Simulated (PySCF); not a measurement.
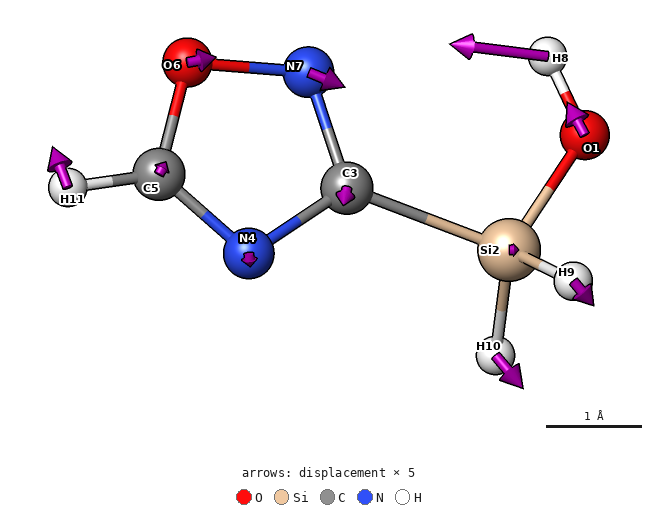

A relaxation of C$_{2}$H$_{4}$N$_{2}$O$_{2}$Si. The starting structure is drawn; purple arrows show the displacements, 5 times their true length. The two geometries are superimposed by the best rigid fit.

A ball-and-stick model, seen from a free direction.

The start comes from GFN2-xTB. Its atoms were then displaced at random by about 0.01 Å.

Computed with PBE0-D3(BJ)/def2-SVP geometry optimisation, gas phase (PySCF). 

> Which element moves most?

Hydrogen: up to 0.22 Å, against 0.09 Å for nitrogen.

> What did the optimiser do to the structure, and how much energy did it gain?

H8 moves most after the best rigid fit: 0.22 Å. Largest moves by element: H 0.22 Å, N 0.09 Å, O 0.08 Å, C 0.05 Å, Si 0.02 Å. Some distances before and after: Si2–H10 1.447 → 1.488 Å, O1–H8 0.928 → 0.966 Å, O1–Si2 1.625 → 1.658 Å, N4–C5 1.261 → 1.291 Å. Among the angles between lasting bonds that change: Si2–O1–H8 122.0° → 113.5°, Si2–C3–N7 123.7° → 118.1°, H9–Si2–H10 114.8° → 109.8°. Over 8 geometry steps the energy falls by 19.7 kJ/mol. Cost: 60 s on 1 thread of Arm Neoverse V1 (shared host).
